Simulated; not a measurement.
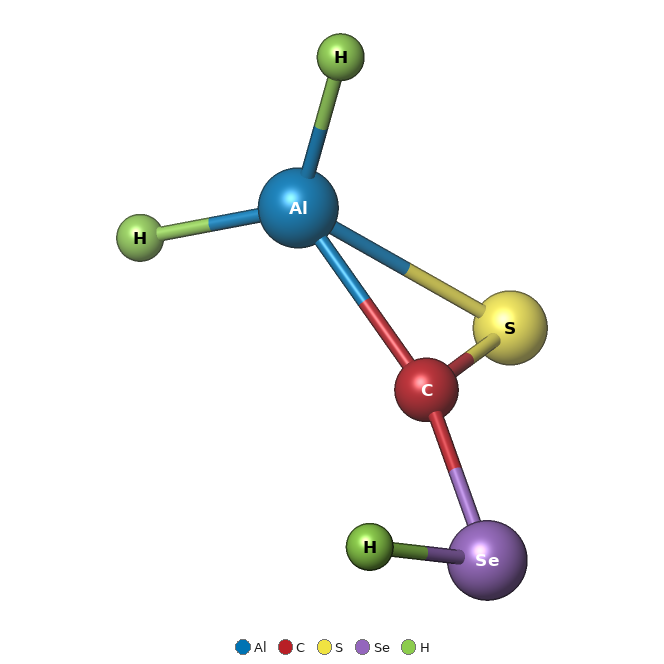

The structure as it stands in the input.

Input file:

```yaml
crystal:
  periodic: [false, false, false]
  atoms:
    - {symbol: Al, position_ang: [-0.643215, 1.026831, 0.473445]}
    - {symbol: C, position_ang: [0.340690, -0.640521, 0.096048]}
    - {symbol: S, position_ang: [0.156448, -0.800848, 1.738255]}
    - {symbol: Se, position_ang: [1.191969, -1.865099, -0.966326]}
    - {symbol: H, position_ang: [0.227442, 2.339289, 0.619943]}
    - {symbol: H, position_ang: [-2.203360, 0.995845, 0.214416]}
    - {symbol: H, position_ang: [0.991226, -1.123596, -2.221381]}
basis:
  gaussian: {orbitals: def2-SVP}
hamiltonian: {xc: {name: r2SCAN}, dispersion: rvv10}
md: {timestep: 0.5 fs, n_steps: 30, ensemble: nvt_nose_hoover, temperature: 300, initial_velocities: maxwell_boltzmann, seed: 224}
```

It was started with:

```sh
dft run in.yaml --threads 2 --pin off --events-out ev --progress --plain --max-ram 4352MiB
```

Result (its end):

```
mean field -83847.64035359 eV, -3081.3439490225 hartree, gradient 1.5e-5 eV, S^2 0.000000; 1 other end points of the search recorded, 0 dependent functions left out
the calculation of the forces begins
reference -83847.64036450 eV, -3081.3439494236 hartree; 36, 36 occupied and 61, 61 virtual orbitals, 1076 factors
md step    30: t =    15.00 fs  T =   182.7 K  F+E_penalty+E_count = -83847.64035359 eV  E_kin = 0.118099 eV  conserved = -83847.52276586 eV  (30 SCF iters)
Total energy: -83847.64036450 eV, -3081.3439494236 hartree
Atom 0 at    -0.635068     0.989233     0.451724 Å, force     0.232078     0.703083     0.263237 eV/Å
Atom 1 at     0.438966    -0.601016     0.110936 Å, force    -0.282768    -0.303683     0.776046 eV/Å
Atom 2 at     0.137566    -0.780001     1.782885 Å, force     0.365956    -0.331287    -0.659132 eV/Å
Atom 3 at     1.182618    -1.864919    -0.980078 Å, force     0.101796    -0.031122    -0.043610 eV/Å
Atom 4 at     0.150833     2.313295     0.893679 Å, force    -0.168711    -0.078262    -0.234268 eV/Å
Atom 5 at    -2.122191     0.851227    -0.003030 Å, force    -0.356861     0.082866    -0.109838 eV/Å
Atom 6 at     0.930760    -1.094460    -2.215695 Å, force     0.108510    -0.041595     0.007565 eV/Å
Dipole moment:     0.225585    -0.323812    -0.451967 e Å
```

The calculation finished and met its thresholds.

The calculation behind this (7 atoms in its input) took 3.3 min on 2 threads of Arm Neoverse V1. The host was shared, so the time is rough. The program was a development build.
